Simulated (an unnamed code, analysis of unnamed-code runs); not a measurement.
# MgH2(100): segregation of V_Mg

How does the energy of V_Mg change with depth under the (100) face of MgH2? Model: a cell of 96 host atoms with 1 Mg taken out, a symmetric slab with vacuum.

Main program and level: unnamed code; plane-wave PAW DFT, PBEsol and LDA; a slab with vacuum, neutral defects.

### 1. The starting structure

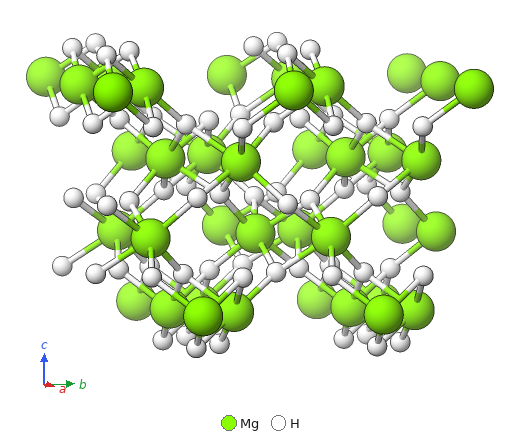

Start, viewed from the side, with the c axis up; magnesium green, hydrogen white. Bonds to atoms that aren't drawn are left out. Some periodic images of atoms are drawn too.

The cell holds 95 atoms: 31 Mg and 64 H. Cell: a = 9.791 Å, b = 10.785 Å, c = 22.000 Å, α = 90.0°, β = 90.0°, γ = 90.0°. It derives from MgH2 (space group Pbcn), repeated 2×2×1. Vacuum lies along c. Nearest the centre at fractional (0.367, 0.684, 0.649): H41 at 1.84 Å, H45 at 1.88 Å, H40 at 1.91 Å, H46 at 1.92 Å, H90 at 1.95 Å, Mg31 at 2.83 Å, Mg79 at 2.83 Å, H68 at 3.31 Å.

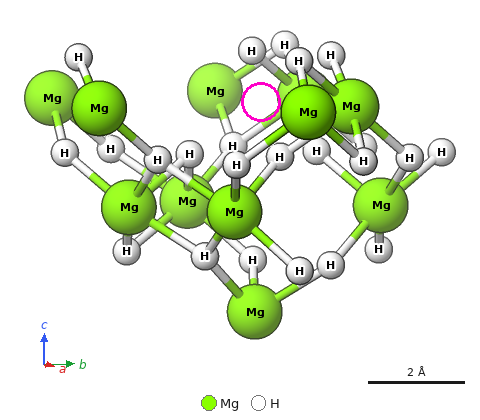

The atoms within 5 Å of the centre. A ring marks the centre wherever it is empty.

The cell's shortest repeat is 9.8 Å.

### 2. The clean slab

The slab is cut stoichiometric, symmetric and without a dipole, at the in-plane lattice of the database's bulk structure, and all its atoms relax. Miller indices refer to pymatgen's conventional standard cell, whose axes can be ordered otherwise than in the space-group symbol.

slab/input.yaml reads:

```yaml
crystal:
  lattice:
    - [4.895504, 0.0, 0.0]
    - [0.0, 5.392622, 0.0]
    - [0.0, 0.0, 22.0]
  atoms:
    - { symbol: Mg, position: [0.25, 0.1684724, 0.3473044] }
    - { symbol: Mg, position: [0.75, 0.3315276, 0.4491015] }
    - { symbol: Mg, position: [0.75, 0.8315276, 0.3473044] }
    - { symbol: Mg, position: [0.25, 0.6684724, 0.4491015] }
    - { symbol: Mg, position: [0.25, 0.1684724, 0.5508985] }
    - { symbol: Mg, position: [0.75, 0.3315276, 0.6526956] }
    - { symbol: Mg, position: [0.75, 0.8315276, 0.5508985] }
    - { symbol: Mg, position: [0.25, 0.6684724, 0.6526956] }
    - { symbol: H, position: [0.5801877, 0.1089313, 0.3936612] }
    - { symbol: H, position: [0.4198123, 0.3910687, 0.4954583] }
    - { symbol: H, position: [0.0801877, 0.3910687, 0.4027446] }
    - { symbol: H, position: [0.9198123, 0.1089313, 0.3009475] }
    - { symbol: H, position: [0.0801877, 0.8910687, 0.3936612] }
    - { symbol: H, position: [0.9198123, 0.6089313, 0.4954583] }
    - { symbol: H, position: [0.5801877, 0.6089313, 0.4027446] }
    - { symbol: H, position: [0.4198123, 0.8910687, 0.3009475] }
    - { symbol: H, position: [0.5801877, 0.1089313, 0.5972554] }
    - { symbol: H, position: [0.4198123, 0.3910687, 0.6990525] }
    - { symbol: H, position: [0.0801877, 0.3910687, 0.6063388] }
    - { symbol: H, position: [0.9198123, 0.1089313, 0.5045417] }
    - { symbol: H, position: [0.0801877, 0.8910687, 0.5972554] }
    - { symbol: H, position: [0.9198123, 0.6089313, 0.6990525] }
    - { symbol: H, position: [0.5801877, 0.6089313, 0.6063388] }
    - { symbol: H, position: [0.4198123, 0.8910687, 0.5045417] }
basis:
  ecutwfc: 420
  xc_grid: 2
hamiltonian:
  xc: pbesol
  pseudopotentials: { kind: paw, paw: { folder: soft_1 }, xc_functional: pbe }
kpoints:
  mp_grid: { grid: [2, 2, 1] }
scf:
  occupations: { method: fermi_dirac, width: 0.01 }
  max_iter: 100
relax:
  f_tol: 0.01
  max_steps: 100
  random_displacement: { amplitude: 0.03, seed: 8586 }
output:
  forces: true
  eigenvalues: true
```

Launch:

```console
> dft run input.yaml --threads 32 --pin off --max-ram 84787MiB --backend cuda --events-out ev --progress --plain --runs-dir out --max-vram 78GiB
```

Numbers of over 12 decimals in the logs are rounded to 6 here.

The program printed:

```text
[...]
Engine: dft, aarch64-unknown-linux-gnu
[...]
Pseudopotential: Mg, paw, valence charge 10, recommended cutoff 420 eV (normal), soft_1/Mg.paw
Pseudopotential: H, paw, valence charge 1, recommended cutoff 420 eV (normal), soft_1/H.paw
Functional definition: PBEsol
[...]
Crystal: 24 atoms, lattice volume = 580.791 Å³
Basis set: ecut = 420 eV, 11295 PW (Γ), exchange–correlation on 72×80×300 points (8 copies of the dense FFT grid, shifted against one another)
Bands: 72, of which v1, the nominal top of the filled ones, is band 48 counted from 1 (47 counted from 0)
[...]
k-points: 4
[...]
Functional: x = pbesol(κ = 0.804, μ = 0.123457), c = pbesol(β = 0.046)
[...]
relax step   1: F+E_penalty+E_count = -15547.98913306 eV  Δ(F+E_penalty+E_count) = +0.000e0 eV  max|allowed force component| = 9.065e-1 eV/Å  Δτ_max = 0.0000 Å  (9 SCF iters, dr2 threshold 2.50e-6 eV, [...]
[...]
preconditioner: auto → Resta (q_TF=auto, 2.021 Å⁻¹)  ε∞=1.9  [insulator: Δε(μ)=3.504 eV  Ē_g=8.950 eV  σ=0.010 eV  W_gap=1.00  n_scr=86 (ndim 8)  ℏωp=8.7 eV  f_vac=0.543  D(μ)=0.00/eV (n_scr^D=0)  ε∞_ [...]
SCF iter   2: F=—  HF=-15548.428557 eV  |F-HF|=—  |Δ(HF+E_count)|=   3.74e-2  Δρ=3.00e-3  dr2=5.14e-2  ethr=2.59e-4  ⟨swp⟩=2.0  Hψ=283  notcnv=0  defer=77
[...]
SCF iter   6: F=-15548.433306 eV  HF=-15548.433306 eV  |F-HF|=3.17e-7  |Δ(HF+E_count)|=   1.62e-5  Δρ=5.36e-6  dr2=2.43e-7  ethr=1.01e-8  ⟨swp⟩=14.0  Hψ=1543  notcnv=0
[...]
SCF 5 converged in 5 iterations: F = -15548.486280 eV  dr2 = 5.47e-8
relax step   5: F+E_penalty+E_count = -15548.48627964 eV  Δ(F+E_penalty+E_count) = -3.579e-4 eV  max|allowed force component| = 9.069e-3 eV/Å  Δτ_max = 0.0154 Å  (5 SCF iters, accepted)
SCF converged after 5 iterations
[...]
--- Relaxed structure (5 steps of the walk, 5 accepted, 0 SCFs on fresh bases) ---
[...]
```

The job ended after 2.5 s (1 × NVIDIA GB200 with 32 threads of Arm Neoverse V2, shared host; peak memory 1.2 GiB; 9.8 s of CPU time).

The steps of the relaxation:

| step | energy less that of the first step (eV) | largest force component (eV/Å) |
| --- | --- | --- |
| 1 | 0.0000 | 0.9065 |
| 2 | -0.4442 | 0.1695 |
| 3 | -0.4864 | 0.1391 |
| 4 | -0.4968 | 0.0169 |
| 5 | -0.4971 | 0.0091 |

The atoms that moved most (Å, from the sites as typed, ahead of the random displacement, the mean shift of all atoms taken out):

| atom | dx | dy | dz | length |
| --- | --- | --- | --- | --- |
| Mg6 | -0.082 | 0.195 | -0.060 | 0.220 |
| Mg3 | -0.082 | 0.195 | 0.060 | 0.220 |
| Mg1 | -0.082 | -0.195 | 0.060 | 0.220 |
| Mg8 | -0.082 | -0.195 | -0.060 | 0.220 |
| H23 | -0.078 | 0.055 | -0.121 | 0.154 |
| H9 | -0.078 | 0.056 | 0.120 | 0.154 |
| H13 | -0.078 | -0.056 | 0.120 | 0.154 |
| H19 | -0.078 | -0.057 | -0.119 | 0.153 |

Final coordinates:

```xyz
24
Lattice="4.8955 0.0000 0.0000 0.0000 5.3926 0.0000 0.0000 0.0000 22.0000" Properties=species:S:1:pos:R:3
Mg    1.1473    0.7146    7.6966
Mg    3.7334    1.8165    9.8866
Mg    3.5951    4.6800    7.6965
Mg    1.2857    3.5780    9.8867
Mg    1.2855    0.8817   12.1047
Mg    3.5951    1.9838   14.2954
Mg    3.7332    4.5126   12.1051
Mg    1.1474    3.4111   14.2952
H     2.7676    0.6441    8.7766
H     2.0981    2.1133   10.8927
H     0.4653    2.1074    8.8183
H     4.5071    0.5955    6.6960
H     0.3199    4.7503    8.7766
H     4.5460    3.2811   10.8928
H     2.9130    3.2870    8.8181
H     2.0594    4.7992    6.6958
H     2.9122    0.5902   13.1745
H     2.0598    2.1041   15.2967
H     0.3202    2.0530   13.2162
H     4.5455    0.5850   11.0994
H     0.4654    4.8030   13.1730
H     4.5069    3.2925   15.2956
H     2.7674    3.3396   13.2146
H     2.0981    4.8096   11.0991
```

With the common shift taken out, atoms move by up to 0.22 Å from the bulk-cut sites, and by up to 0.12 Å along the normal.

On a dense mesh the slab's energy differs by 2 meV an atom, so the sampling is kept; the layers are compared at one sampling, where most of this error should cancel, which was not tested.

### 3. Does the supercell reconstruct?

The clean supercell is relaxed from displaced atoms, since a reconstruction that only the larger cell allows would otherwise be counted to the defect.

pristine.relax/input.yaml reads:

```yaml
crystal:
  lattice:
    - [9.791008, 0.0, 0.0]
    - [0.0, 10.785244, 0.0]
    - [0.0, 0.0, 22.0]
  atoms:
    - { symbol: Mg, position: [0.11718402, 0.06625534, 0.34984437] }
    - { symbol: Mg, position: [0.38130794, 0.16842433, 0.44939098] }
    - { symbol: Mg, position: [0.36718557, 0.43392345, 0.34984088] }
    - { symbol: Mg, position: [0.13130994, 0.33175248, 0.44939584] }
[... 86 atom lines left out ...]
    - { symbol: H, position: [0.53270745, 0.69035483, 0.60073754] }
    - { symbol: H, position: [0.96424885, 0.55424209, 0.5045201] }
    - { symbol: H, position: [0.54753173, 0.94532926, 0.5987724] }
    - { symbol: H, position: [0.96031438, 0.80527418, 0.69525355] }
    - { symbol: H, position: [0.78264463, 0.80964726, 0.60066455] }
    - { symbol: H, position: [0.71429291, 0.9459436, 0.50450448] }
basis:
  ecutwfc: 420
  xc_grid: 2
hamiltonian:
  xc: pbesol
  pseudopotentials: { kind: paw, paw: { folder: soft_1 }, xc_functional: pbe }
kpoints:
  mp_grid: { grid: [1, 1, 1] }
scf:
  occupations: { method: fermi_dirac, width: 0.01 }
  max_iter: 80
output:
  forces: true
relax:
  f_tol: 0.015
  max_steps: 80
  random_displacement: { amplitude: 0.05, seed: 8595 }
```

The program printed:

```text
[...]
Crystal: 96 atoms, lattice volume = 2323.165 Å³
Basis set: ecut = 420 eV, 45417 PW (Γ), exchange–correlation on 144×150×300 points (8 copies of the dense FFT grid, shifted against one another)
Bands: 288, of which v1, the nominal top of the filled ones, is band 192 counted from 1 (191 counted from 0)
[...]
k-points: 1
[...]
SCF 1 converged in 7 iterations: F = -62193.294505 eV  dr2 = 3.76e-6
[...]
relax step   1: F+E_penalty+E_count = -62193.29450508 eV  Δ(F+E_penalty+E_count) = +0.000e0 eV  max|allowed force component| = 6.831e-1 eV/Å  Δτ_max = 0.0000 Å  (7 SCF iters, dr2 threshold 5.63e-6 eV, [...]
[...]
SCF 4 converged in 3 iterations: F = -62193.944275 eV  dr2 = 1.51e-8
relax step   4: F+E_penalty+E_count = -62193.94427543 eV  Δ(F+E_penalty+E_count) = -1.631e-7 eV  max|allowed force component| = 1.200e-2 eV/Å  Δτ_max = 0.0000 Å  (3 SCF iters, accepted)
SCF converged after 3 iterations
[...]
```

It took 2.6 s on 1 × NVIDIA GB200 with 32 threads; peak memory 1.3 GiB; 10 s of CPU time.

Atoms end at most 0.03 Å from the small cell's positions, so the small cell's structure is at least a local minimum.

### 4. The defect, layer by layer

Each layer's defect is relaxed from random displacements, at more than one total moment, because the electrons or holes left behind may pair or not. Layer 1 is shown in full.

layer1_M0.relax/input.yaml reads:

```yaml
crystal:
  lattice:
    - [9.791008, 0.0, 0.0]
    - [0.0, 10.785244, 0.0]
    - [0.0, 0.0, 22.0]
  atoms:
    - { symbol: Mg, position: [0.11686177, 0.06624456, 0.35006128] }
    - { symbol: Mg, position: [0.38122237, 0.16892062, 0.44952328] }
[... 2 atom lines left out ...]
    - { symbol: Mg, position: [0.13119694, 0.08125262, 0.55010073] }
    - { symbol: Mg, position: [0.36727836, 0.18353215, 0.64953011] }
    - { symbol: Mg, position: [0.38161214, 0.41892584, 0.55019043] }
    - { symbol: Mg, position: [0.1171562, 0.31545593, 0.64947472] }
[... 5 atom lines left out ...]
    - { symbol: H, position: [0.46485916, 0.30401767, 0.49550338] }
[... 2 atom lines left out ...]
    - { symbol: H, position: [0.29815458, 0.05487981, 0.59809446] }
    - { symbol: H, position: [0.20993574, 0.19321023, 0.69466654] }
[... 1 atom line left out ...]
    - { symbol: H, position: [0.46429505, 0.05440983, 0.50433313] }
    - { symbol: H, position: [0.04740871, 0.44531139, 0.59884262] }
    - { symbol: H, position: [0.45995904, 0.30466323, 0.69535175] }
    - { symbol: H, position: [0.28326108, 0.3103427, 0.60081022] }
    - { symbol: H, position: [0.21418673, 0.44585803, 0.50469784] }
[... 1 atom line left out ...]
    - { symbol: Mg, position: [0.38128775, 0.66856157, 0.44946117] }
[... 1 atom line left out ...]
    - { symbol: Mg, position: [0.13112457, 0.83109566, 0.44951104] }
    - { symbol: Mg, position: [0.13104865, 0.58151226, 0.55038145] }
    - { symbol: Mg, position: [0.38141052, 0.91841552, 0.54977475] }
    - { symbol: Mg, position: [0.11731097, 0.81675965, 0.64935417] }
[... 1 atom line left out ...]
    - { symbol: H, position: [0.21442501, 0.69580334, 0.49531508] }
[... 3 atom lines left out ...]
    - { symbol: H, position: [0.4644597, 0.80425742, 0.49494776] }
[... 2 atom lines left out ...]
    - { symbol: H, position: [0.29772021, 0.55510003, 0.5984863] }
    - { symbol: H, position: [0.21000311, 0.69521056, 0.6947558] }
    - { symbol: H, position: [0.0323155, 0.69109479, 0.60031781] }
    - { symbol: H, position: [0.46458328, 0.55450356, 0.50455701] }
    - { symbol: H, position: [0.04740289, 0.94546341, 0.59834082] }
    - { symbol: H, position: [0.4598156, 0.80579577, 0.69481659] }
    - { symbol: H, position: [0.28245795, 0.80983783, 0.60012819] }
    - { symbol: H, position: [0.21419446, 0.94575447, 0.50423079] }
[... 4 atom lines left out ...]
    - { symbol: Mg, position: [0.63104418, 0.0817595, 0.55002134] }
[... 2 atom lines left out ...]
    - { symbol: Mg, position: [0.61674716, 0.31645182, 0.64992817] }
[... 12 atom lines left out ...]
    - { symbol: H, position: [0.54763758, 0.44582157, 0.59888664] }
[... 2 atom lines left out ...]
    - { symbol: H, position: [0.71407263, 0.44594504, 0.50469522] }
[... 3 atom lines left out ...]
    - { symbol: Mg, position: [0.63137912, 0.8315161, 0.44912373] }
    - { symbol: Mg, position: [0.63156495, 0.5820146, 0.55025579] }
    - { symbol: Mg, position: [0.86706006, 0.68489252, 0.64967022] }
[... 1 atom line left out ...]
    - { symbol: Mg, position: [0.61685528, 0.81680314, 0.64949827] }
[... 1 atom line left out ...]
    - { symbol: H, position: [0.7141165, 0.69607201, 0.4950667] }
[... 3 atom lines left out ...]
    - { symbol: H, position: [0.96404888, 0.80437542, 0.49501833] }
[... 2 atom lines left out ...]
    - { symbol: H, position: [0.79774823, 0.55541053, 0.59871891] }
    - { symbol: H, position: [0.71003419, 0.69577493, 0.69506067] }
    - { symbol: H, position: [0.53269593, 0.69084278, 0.6004239] }
    - { symbol: H, position: [0.96407304, 0.55423176, 0.50454919] }
    - { symbol: H, position: [0.54729156, 0.94558768, 0.5984713] }
    - { symbol: H, position: [0.96043152, 0.8066006, 0.69483847] }
    - { symbol: H, position: [0.78232291, 0.81012224, 0.60038389] }
    - { symbol: H, position: [0.71398641, 0.94613134, 0.50425476] }
basis:
  ecutwfc: 420
  xc_grid: 2
hamiltonian:
  xc: pbesol
  pseudopotentials: { kind: paw, paw: { folder: soft_1 }, xc_functional: pbe }
kpoints:
  mp_grid: { grid: [1, 1, 1] }
scf:
  occupations: { method: fermi_dirac, width: 0.01 }
  max_iter: 80
output:
  forces: true
relax:
  f_tol: 0.03
  max_steps: 90
  random_displacement: { amplitude: 0.05, seed: 8587 }
```

The program printed:

```text
[...]
Crystal: 95 atoms, lattice volume = 2323.165 Å³
Basis set: ecut = 420 eV, 45417 PW (Γ), exchange–correlation on 144×150×300 points (8 copies of the dense FFT grid, shifted against one another)
Bands: 282, of which v1, the nominal top of the filled ones, is band 187 counted from 1 (186 counted from 0)
[...]
k-points: 1
[...]
SCF 2 converged in 8 iterations: F = -60276.481257 eV  dr2 = 1.09e-5
[...]
SCF 7 converged in 5 iterations: F = -60280.411036 eV  dr2 = 1.75e-6
[...]
relax step   8: F+E_penalty+E_count = -60279.44835411 eV  Δ(F+E_penalty+E_count) = +9.627e-1 eV  max|allowed force component| = 1.424e1 eV/Å  Δτ_max = 0.1949 Å  (5 SCF iters, dr2 threshold 1.00e-4 eV, [...]
[...]
relax step  11: F+E_penalty+E_count = -60281.03920396 eV  Δ(F+E_penalty+E_count) = -1.048e-1 eV  max|allowed force component| = 5.198e-1 eV/Å  Δτ_max = 0.1463 Å  (5 SCF iters, dr2 threshold 4.60e-6 eV [...]
[...]
relax step  20: F+E_penalty+E_count = -60281.28690203 eV  Δ(F+E_penalty+E_count) = -2.215e-3 eV  max|allowed force component| = 4.388e-2 eV/Å  Δτ_max = 0.0995 Å  (5 SCF iters, dr2 threshold 1.17e-6 eV [...]
[...]
SCF converged after 6 iterations
[...]
```

The job ended after 12 s (1 × NVIDIA GB200 with 32 threads; peak memory 1.4 GiB).

Step by step:

| step | energy less that of the first step (eV) | largest force component (eV/Å) |
| --- | --- | --- |
| 1 | 0.0000 | 0.8261 |
| 2 | -1.0441 | 0.6406 |
| 3 | -1.4070 | 0.8712 |
| 4 | -1.7955 | 1.3532 |
| 5 | -2.4132 | 2.2459 |
| 6 | -3.5252 | 3.5329 |
| 7 | -4.9738 | 2.9453 |
| 8 | -4.0112 | 14.2397 |
| 9 | -5.3711 | 0.3233 |
| 10 | -5.4972 | 0.2712 |
| 11 | -5.6020 | 0.5198 |
| 12 | -5.6732 | 0.7891 |
| 13 | -5.7430 | 0.4965 |
| 14 | -5.7814 | 0.0990 |
| 15 | -5.8019 | 0.0607 |
| 16 | -5.8158 | 0.1285 |
| 17 | -5.8301 | 0.1109 |
| 18 | -5.8390 | 0.3958 |
| 19 | -5.8475 | 0.1164 |
| 20 | -5.8497 | 0.0439 |
| 21 | -5.8508 | 0.0198 |

Relaxation step 8 was tried and not accepted.

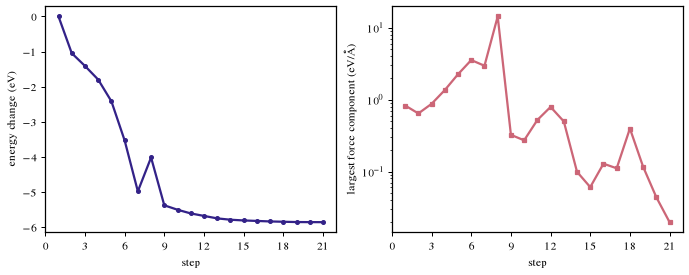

Energy and largest force along the relaxation.

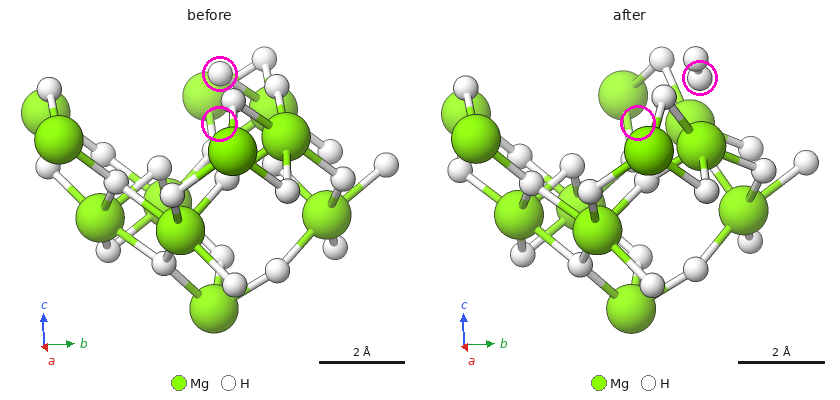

Before and after: the atoms that start within 5 Å of the centre. H41, which moves most, is ringed if it is among them. A ring with no atom in it marks the empty centre.

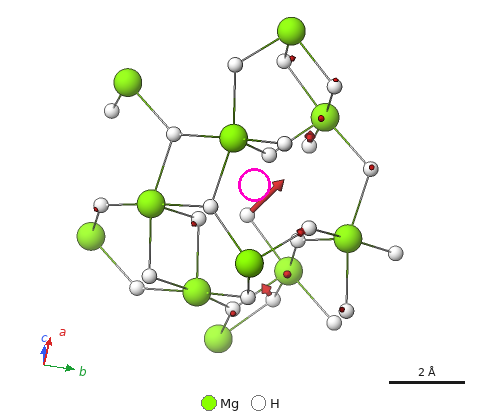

Displacements in the relaxation from the typed sites near the centre, scaled, the mean shift taken out; the longest in the cell stands for 2.53 Å. A ring marks the centre wherever it is empty.

The atoms that moved most (Å, from the sites as typed, ahead of the random displacement, the mean shift of all atoms taken out):

| atom | dx | dy | dz | length |
| --- | --- | --- | --- | --- |
| H41 | 2.162 | 1.308 | 0.129 | 2.531 |
| H93 | 0.580 | -0.542 | 0.040 | 0.795 |
| H45 | 0.264 | -0.009 | 0.657 | 0.708 |
| H46 | 0.251 | 0.103 | 0.434 | 0.512 |
| Mg31 | 0.108 | -0.056 | -0.364 | 0.384 |
| H89 | 0.135 | 0.281 | 0.070 | 0.320 |
| Mg79 | 0.093 | -0.095 | -0.230 | 0.265 |
| H40 | -0.215 | -0.106 | 0.004 | 0.240 |

Neighbours of the ideal centre at the end:

| atom | distance (Å) |
| --- | --- |
| H46 | 1.697 |
| H41 | 1.927 |
| H90 | 2.023 |
| H40 | 2.067 |
| H45 | 2.416 |
| Mg31 | 2.733 |
| Mg79 | 2.882 |
| Mg30 | 3.239 |

Among the atoms that came to bonding distance: H45–H41 0.77 Å (from 2.72).

All relaxations:

| layer | depth (Å) | moment (μB) | outcome | structures computed | largest displacement from the input (Å) | time |
| --- | --- | --- | --- | --- | --- | --- |
| 1 | 1.01 | 0 | converged | 21 | 2.53 | 12 s |
| 1 | 1.01 | 2 | converged | 29 | 2.75 | 22 s |
| 2 | 3.19 | 0 | converged | 30 | 2.60 | 19 s |
| 2 | 3.19 | 2 | converged | 29 | 2.92 | 56 s |

The relaxation ends 62 meV an atom lower than the displaced start, with a largest force component of 0.020 eV/Å.

[end of part 1 of 2]

[Logs are printed without paths, hosts, clocks, repeated set-up lines and the standing remarks that a program may print on its own settings, such as how far it seeks lower states.]

[Hosts, paths, dates, database ids (printed as entryN), source tags and the programs' standing remarks are cut or masked in the printed files.]

[Maps of the electrostatic potential energy from the unnamed code leave out the sawtooth potential of an applied field or a dipole correction, so their vacuum need not be flat.]
